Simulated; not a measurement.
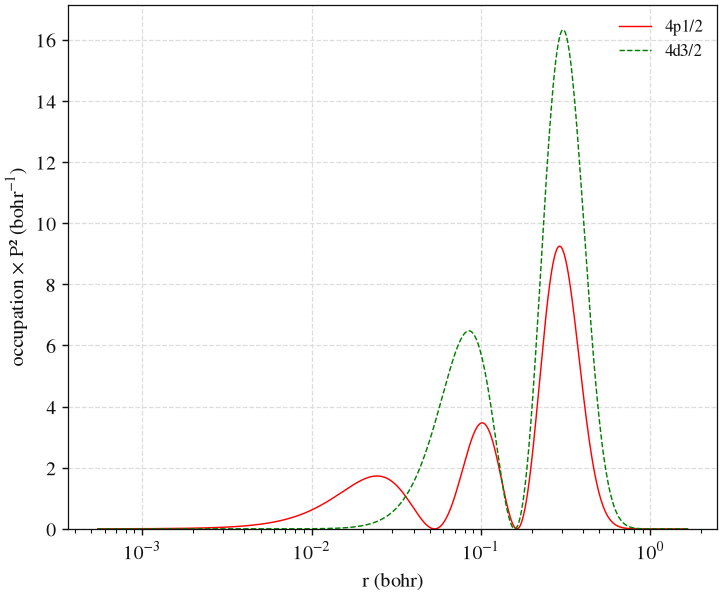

U⁴⁴⁺ (Z = 92, 48 electrons); electrons: [Kr] 4d10 4f2 (4f5/2: 2). The calculation used the in-house radial solver at this level: Dirac Kohn-Sham, PBEsol, spin-unpolarised, spherical densities, finite nucleus.

```
Z 92
configuration [Kr] 4d10 4f2 5s0 5p0
relativity Dirac
functional pbe_sol,pbe_sol
spin unpolarised
j_filling energy
nucleus finite rms 5.8571 fm
c 137.035999084
```

The plot shows the radial probability densities P² (large components) of 4p1/2 and 4d3/2, each times its occupation.

> Describe it and give its main numbers.

4p1/2: outer maximum at 0.291 bohr, ⟨r⟩ = 0.300 bohr, 2 nodes, eigenvalue −2966 eV; 4d3/2: outer maximum at 0.305 bohr, ⟨r⟩ = 0.318 bohr, 1 node, eigenvalue −2453 eV.

Timing: the run behind this took 0.15 s on one thread (processor not recorded).
